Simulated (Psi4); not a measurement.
# B3LYP/6-31G(d) (Cartesian functions) run of C3H8S (2-propanethiol)

Aim: the energy change on altering one bond length of C3H8S (2-propanethiol) at B3LYP/6-31G* (Cartesian functions), from 2 runs. 

The calculation is run with Psi4 1.11.

1 further run of the same task is left out (set aside as unsound or not needed).

### 1 Starting point

C3H8S has 12 atoms, charge 0, and is taken as a singlet. SMILES: `CC(C)S`. The shape is that of a PBE0-D4/def2-TZVP optimisation. This is one conformer, not always the lowest.

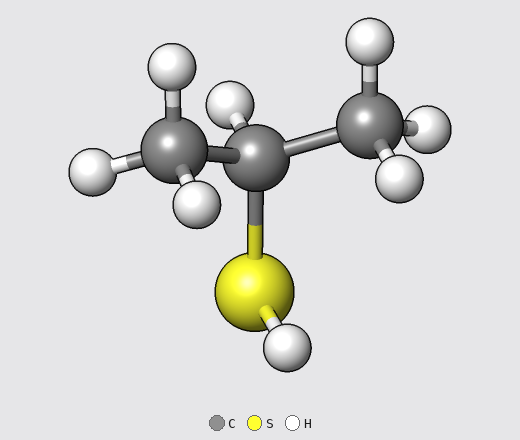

The structure, seen from a chosen angle (carbon grey, sulfur yellow, hydrogen white).

### 2 A single-point energy at B3LYP/6-31G(d) (Cartesian functions)

Input file job.inp:

```
memory 1600 MB

molecule geom {
  0 1
  C     -0.718200     0.903300    -0.645500
  C      0.229200    -0.261600    -0.424100
  C      0.999400    -0.139100     0.877800
  S     -0.623700    -1.866000    -0.560300
  H     -1.246200     0.810700    -1.595000
  H     -1.464100     0.948900     0.153100
  H     -0.167900     1.849300    -0.642300
  H      0.939900    -0.306500    -1.256300
  H      1.569200     0.795200     0.898300
  H      0.314200    -0.130300     1.730200
  H      1.691000    -0.971700     1.009800
  H     -1.445700    -1.687500     0.488200
  symmetry c1
}

set {
  reference            rks
  puream               false
  e_convergence        1e-09
  d_convergence        1e-08
  scf_type             pk
  dft_radial_points    99
  dft_spherical_points 590
}

result, w = energy('b3lyp/6-31G*', return_wfn=True)
```

On the command line:

```console
$ psi4 -i job.inp -o job.out -n 1
```

job.out:

```text
[...]
  Running in c1 symmetry.
[...]
  Nuclear repulsion =  170.634559775542073
[...]
  Multiplicity = 1
[...]
  Nalpha       = 21
  Nbeta        = 21
[...]
    Number of basis functions: 80
[...]
   @RKS iter   1:  -517.00510921643752   -1.86274e-01   9.68048e-03 DIIS/ADIIS
[...]
   @RKS iter  11:  -517.32811118298002   -2.16005e-12   4.01342e-09 DIIS
[...]
    Orbital Energies [Eh]
    ---------------------
    Doubly Occupied:
       1A    -88.865195     2A    -10.223582     3A    -10.182174
       4A    -10.182165     5A     -7.929326     6A     -5.894354
       7A     -5.890539     8A     -5.883634     9A     -0.822622
      10A     -0.706451    11A     -0.694021    12A     -0.580762
      13A     -0.465947    14A     -0.447774    15A     -0.419348
      16A     -0.393292    17A     -0.390916    18A     -0.353933
      19A     -0.344625    20A     -0.314302    21A     -0.232701
[...]
  @RKS Final Energy:  -517.32811118298002
   => Energetics <=
    Nuclear Repulsion Energy =            170.6345597755420727
    One-Electron Energy =               -1047.5539426316831850
    Two-Electron Energy =                 395.8949908348690769
    DFT Exchange-Correlation Energy =     -36.3037191617080168
    Empirical Dispersion Energy =           0.0000000000000000
    VV10 Nonlocal Energy =                  0.0000000000000000
    Total Energy =                       -517.3281111829800238
[...]
 Multipole Moments:
 ------------------------------------------------------------------------------------
     Multipole            Electronic (a.u.)      Nuclear  (a.u.)        Total (a.u.)
 ------------------------------------------------------------------------------------
 L = 1.  Multiply by 2.5417464519 to convert [e a0] to [Debye]
 Dipole X            :         -1.3962159            1.5106095            0.1143936
 Dipole Y            :         -5.7250973            6.3549007            0.6298034
 Dipole Z            :         -2.3428094            2.6446530            0.3018436
 Magnitude           :                                                    0.7077060
[...]
```

Wall time 18 s (1 thread of AMD EPYC 9R14 (Zen 4), shared host); peak memory 1 GiB.

### 3 The distorted shape: energy and gradient at B3LYP/6-31G(d) (Cartesian functions)

Input file c3h8s.json:

```json
{
  "schema_name": "qcschema_input",
  "schema_version": 1,
  "molecule": {
    "schema_name": "qcschema_molecule",
    "schema_version": 2,
    "symbols": ["C", "C", "C", "S", "H", "H", "H", "H", "H", "H", "H", "H"],
    "geometry": [-2.02866635, 1.74941018, -0.43355986, -0.23833982, -0.45193178, -0.0151745, 1.21712724, -0.22044033, 2.44505994, -1.85008723, -3.48380838, -0.2725552, -3.02644174, 1.57442154, -2.22785482, -3.43821306, 1.83558169, 1.07557542, -0.98875006, 3.53709109, -0.42751274, 1.77615358, -0.57920106, -2.37406293, 2.29389319, 1.54513079, 2.48379933, -0.0777131, -0.20381074, 4.05586249, 2.52406183, -1.7938263, 2.69450379, -3.4034421, -3.14649226, 1.70882264],
    "molecular_charge": 0,
    "molecular_multiplicity": 1,
    "fix_symmetry": "c1",
    "fix_com": true,
    "fix_orientation": true
  },
  "driver": "gradient",
  "model": {
    "method": "b3lyp",
    "basis": "6-31G*"
  },
  "keywords": {
    "puream": false,
    "e_convergence": 1e-09,
    "d_convergence": 1e-08,
    "scf_type": "pk",
    "dft_radial_points": 99,
    "dft_spherical_points": 590,
    "scf_properties": ["LOWDIN_CHARGES", "DIPOLE", "QUADRUPOLE"]
  }
}
```

On the command line:

```console
$ psi4 --qcschema c3h8s.json -n 1 --memory 1600MB
```

stdout, shortened:

```text
[...]
  Running in c1 symmetry.
[...]
  Nuclear repulsion =  168.486986709013763
[...]
  Multiplicity = 1
[...]
  Nalpha       = 21
  Nbeta        = 21
[...]
    Number of basis functions: 80
[...]
   @RKS iter   1:  -516.90511187684342   -2.67616e-01   9.92932e-03 DIIS/ADIIS
[...]
   @RKS iter  11:  -517.25802537690788   -8.86757e-12   8.66653e-09 DIIS
[...]
    Orbital Energies [Eh]
    ---------------------
    Doubly Occupied:
       1A    -88.870612     2A    -10.264479     3A    -10.188831
       4A    -10.188822     5A     -7.934420     6A     -5.899538
       7A     -5.895704     8A     -5.888571     9A     -0.820265
      10A     -0.711381    11A     -0.699591    12A     -0.553850
      13A     -0.459760    14A     -0.449005    15A     -0.424631
      16A     -0.398476    17A     -0.394223    18A     -0.359981
      19A     -0.319639    20A     -0.297485    21A     -0.236280
[...]
  @RKS Final Energy:  -517.25802537690788
   => Energetics <=
    Nuclear Repulsion Energy =            168.4869867090137632
    One-Electron Energy =               -1043.1174367845706001
    Two-Electron Energy =                 393.5678754786414402
    DFT Exchange-Correlation Energy =     -36.1954507799924841
    Empirical Dispersion Energy =           0.0000000000000000
    VV10 Nonlocal Energy =                  0.0000000000000000
    Total Energy =                       -517.2580253769078809
[...]
 Multipole Moments:
[...]
  -Total Gradient:
     Atom            X                  Y                   Z
    ------   -----------------  -----------------  -----------------
       1       -0.006796603253    -0.002510348194     0.010424229202
       2       -0.039986184366    -0.000082588942     0.045141678873
       3       -0.010588253195    -0.000331604411     0.007113185164
       4       -0.004088902888     0.008870354629     0.010679063508
       5        0.001232890898    -0.000426330513     0.001280256621
       6        0.001452423146     0.001501829540    -0.003291459495
       7       -0.000134103749    -0.001791875971    -0.000132981928
       8        0.054163795405    -0.003447431945    -0.063448662218
       9       -0.000870182672    -0.001263376390    -0.000816169263
      10        0.003671233499     0.000167415247    -0.001340705951
      11       -0.001193358781     0.001046059888    -0.000886638215
      12        0.003137126060    -0.001733427797    -0.004722563428
[...]
```

Wall time 22 s (1 thread of AMD EPYC 9R14 (Zen 4), shared host); peak memory 1 GiB.

### 4 What came out

Level: B3LYP/6-31G* (Cartesian functions).

| quantity | value |
| --- | --- |
| first shape: total energy | -517.32811 Eh |
| first shape: dipole moment | 1.80 D |
| first shape: HOMO energy | -6.33 eV |
| first shape: LUMO energy | 0.84 eV |
| first shape: HOMO–LUMO gap | 7.17 eV |
| distorted shape: total energy | -517.25803 Eh |
| distorted shape: dipole moment | 2.09 D |
| distorted shape: HOMO energy | -6.43 eV |
| distorted shape: LUMO energy | -0.35 eV |
| distorted shape: HOMO–LUMO gap | 6.08 eV |
| distorted shape: largest force on an atom | 4.293 eV/Å |
| energy change with the C2–H8 bond stretched from 1.095 to 1.643 Å | 1.907 eV |

In words: With the C2–H8 bond stretched from 1.095 to 1.643 Å the energy rises by 1.91 eV (184 kJ/mol). The first shape isn't relaxed at this level, so the change isn't measured from a minimum.
